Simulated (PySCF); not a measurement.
**Run report: C4H8F2, NMR shielding calculation**

The run: NMR shielding calculation of C4H8F2. Method and program: GIAO PBE0/pcSseg-1 NMR shielding, non-relativistic, gas phase (PySCF 2.14.0).

The geometry comes from this level: GFN2-xTB, MD frame at 250 fs, 300 K. It belongs to a series of runs on one base structure; here: MD frame at 250 fs, 300 K. Figures and captions count atoms from 1; the log counts them from 0 in places.

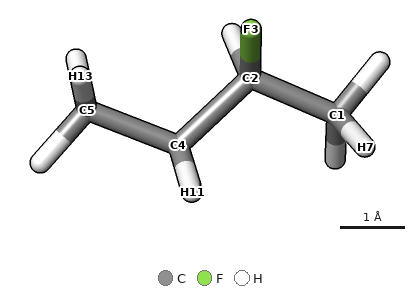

**Figure 1.** The structure as given in the input (stick view, seen at a tilt; atoms are numbered from 1 in the order of the input). Bond lengths as drawn: C–C 1.48 to 1.55 Å, C–F 1.34 to 1.39 Å and C–H 1.05 to 1.11 Å.

**The input**
```
{"job": {"kind": "nmr", "xc": "PBE0", "basis": "pcSseg-1", "pop": false}, "charge": 0, "multiplicity": 1}
C     -1.937000    -0.162900    -0.175000
C     -0.602100     0.091900     0.419200
F     -0.086900     1.233900    -0.178100
C      0.375500    -1.101300     0.280000
C      1.755800    -0.905700     0.925900
F     -0.321800    -2.077600     0.887700
H     -2.007800    -0.150200    -1.256300
H     -2.605600     0.621100     0.198600
H     -2.313200    -1.131400     0.222700
H     -0.605600     0.329700     1.444800
H      0.447200    -1.392900    -0.736800
H      2.363400    -1.822600     0.807200
H      2.263100    -0.098000     0.469800
H      1.643300    -0.556100     1.976600
```

The first line tells a small driver script what to run in PySCF; the rest is the geometry in Å.

Hardware: 1 CPU thread, shared host.

Run as:
```bash
OMP_NUM_THREADS=1 python <driver script> task.json out
```

**Log**
```
coarse grid: 11480 points
cycle   1  E = -356.3804571880  dE =  5.777e-01  |g| = 6.394e-01  |ddm| = 3.027e+00
cycle   2  E = -356.3401649612  dE =  4.029e-02  |g| = 8.484e-01  |ddm| = 9.222e-01
cycle   3  E = -356.4494116034  dE = -1.092e-01  |g| = 7.129e-02  |ddm| = 5.489e-01
cycle   4  E = -356.4502991537  dE = -8.876e-04  |g| = 2.830e-02  |ddm| = 6.201e-02
cycle   5  E = -356.4504735800  dE = -1.744e-04  |g| = 4.028e-03  |ddm| = 2.149e-02
cycle   6  E = -356.4504757973  dE = -2.217e-06  |g| = 2.083e-03  |ddm| = 3.597e-03
final grid: 111016 points
cycle   7  E = -356.5000607730  dE = -4.162e-05  |g| = 8.432e-03  |ddm| = 2.264e-02
cycle   8  E = -356.5000516376  dE =  9.135e-06  |g| = 1.139e-02  |ddm| = 1.330e-02
cycle   9  E = -356.5000756517  dE = -2.401e-05  |g| = 1.065e-03  |ddm| = 7.324e-03
cycle  10  E = -356.5000758461  dE = -1.945e-07  |g| = 1.853e-04  |ddm| = 8.406e-04
cycle  11  E = -356.5000758522  dE = -6.106e-09  |g| = 3.373e-05  |ddm| = 1.322e-04
cycle  12  E = -356.5000758524  dE = -1.726e-10  |g| = 1.728e-05  |ddm| = 3.291e-05
```

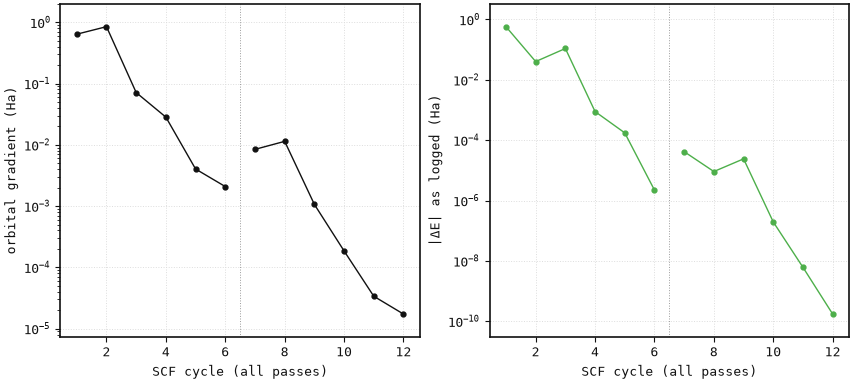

**Figure 2.** Convergence of the self-consistent field: orbital gradient and size of the energy change against the SCF cycle. The dotted line marks the change from a coarse to the final integration grid. The first 6 cycles use a coarse grid, the final grid takes over at cycle 7, and the field converges after 12 cycles in all.

```
converged SCF energy = -356.5000758524

GIAO shielding tensors (ppm)
atom      isotropic    diamagn.    paramagn.     s11        s22        s33       span
  0 C      169.864     247.020     -77.155    156.582    165.753    187.257     30.675
  1 C       93.072     242.506    -149.434     58.227     80.764    140.224     81.997
  2 F      394.211     477.077     -82.865    376.660    384.701    421.274     44.614
  3 C       98.926     246.923    -147.997     67.629     87.542    141.606     73.977
  4 C      166.398     248.806     -82.408    151.663    158.562    188.970     37.307
  5 F      403.517     473.216     -69.699    376.743    392.581    441.228     64.486
  6 H       30.379      29.541       0.838     26.960     27.676     36.499      9.539
  7 H       29.894      28.240       1.653     25.508     27.730     36.444     10.936
  8 H       29.456      28.252       1.204     24.115     29.523     34.730     10.615
  9 H       28.120      32.429      -4.309     27.109     27.860     29.392      2.283
 10 H       28.078      32.760      -4.682     25.853     28.131     30.250      4.397
 11 H       29.429      27.338       2.092     25.298     26.946     36.044     10.747
 12 H       30.835      31.370      -0.535     26.615     29.446     36.443      9.828
 13 H       29.855      28.809       1.046     26.300     27.979     35.287      8.987
```

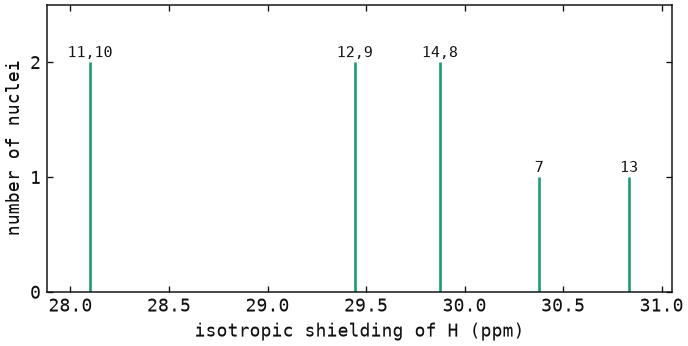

**Figure 3.** Isotropic shieldings of the hydrogen nuclei in this fixed geometry, labelled by atom number; shielding grows to the right, so chemical shift grows to the left. The least shielded is H11 (28.1 ppm), the most shielded H13 (30.8 ppm).

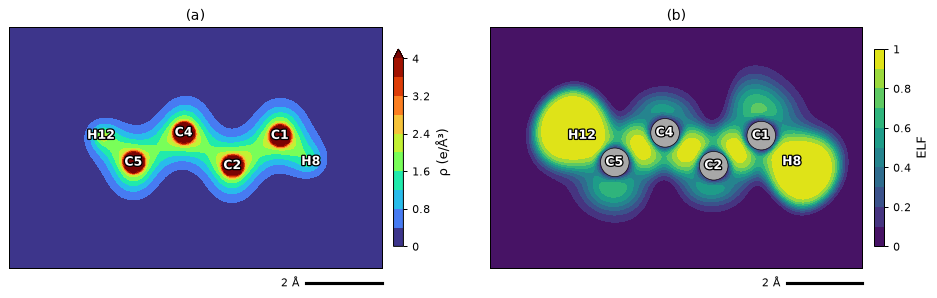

**Figure 4.** (a) total electron density; (b) electron localisation function on the plane of atoms C1, C2 and C4. Grey discs, where drawn, cover atomic cores.

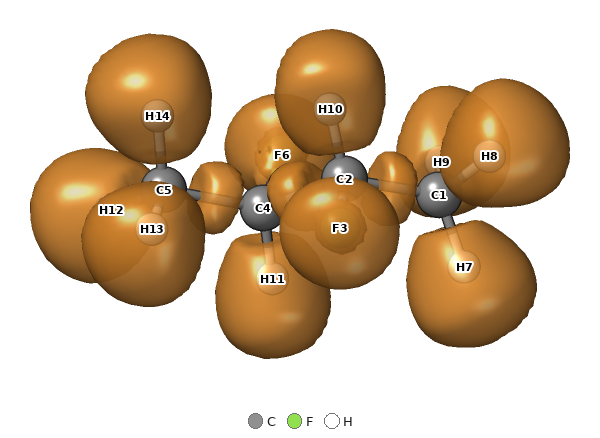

**Figure 5.** Isosurface of the electron localisation function at 0.75 (orange), seen from the side. Core shells and regions of very low density are left out. Profiles from the grid: C–F (1.34 Å): the ELF peaks at about 0.85 between the atoms (a polar covalent bond). C–C (1.48 Å): the ELF peaks at about 0.95 between the atoms, as expected for localised, shared-pair bonding.

**Key numbers**

| quantity | value |
| --- | --- |
| outcome | converged |
| total energy | −356.500076 hartree |
| HOMO | −8.74 eV |
| LUMO | 1.72 eV |
| dipole moment | 0.40 D |
| isotropic shielding, C | 93.1 to 169.9 ppm |
| isotropic shielding, F | 394.2 to 403.5 ppm |
| isotropic shielding, H | 28.1 to 30.8 ppm |
| wall time | 49 s |
| peak memory | 0.7 GiB |

Hardware: one thread of Intel Xeon at 2.5 GHz. The machine was shared with other jobs.
